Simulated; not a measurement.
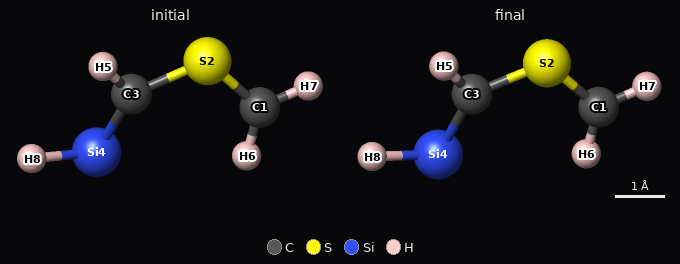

The structure of C2H4SSi before (left) and after (right) a relaxation, at one scale.

Style: ball-and-stick. Shown from a free direction.



Method: RKS PBE0-D4/def2-TZVP. (force threshold 0.005 eV/Å; at most 200 steps)

### Summarise the run.

The largest move after the best rigid fit is that of Si4, 0.084 Å. By element the largest moves are Si 0.084 Å, H 0.067 Å, S 0.045 Å, C 0.026 Å. Some distances before and after: C1–S2 1.647 → 1.612 Å, S2–C3 1.695 → 1.661 Å, C3–Si4 1.849 → 1.826 Å, Si4–H8 1.546 → 1.525 Å. Over 9 accepted moves (13 points after the start) the energy falls by 6.52 kJ/mol. Largest force component: 1.1 eV/Å at the start, 0.0017 eV/Å at the end. The line search rejected the trial steps at points 3, 6, 10, 12 of the run, counted from 0. The run took 71 s on 2 threads of Arm Neoverse V1, with other jobs on the host.
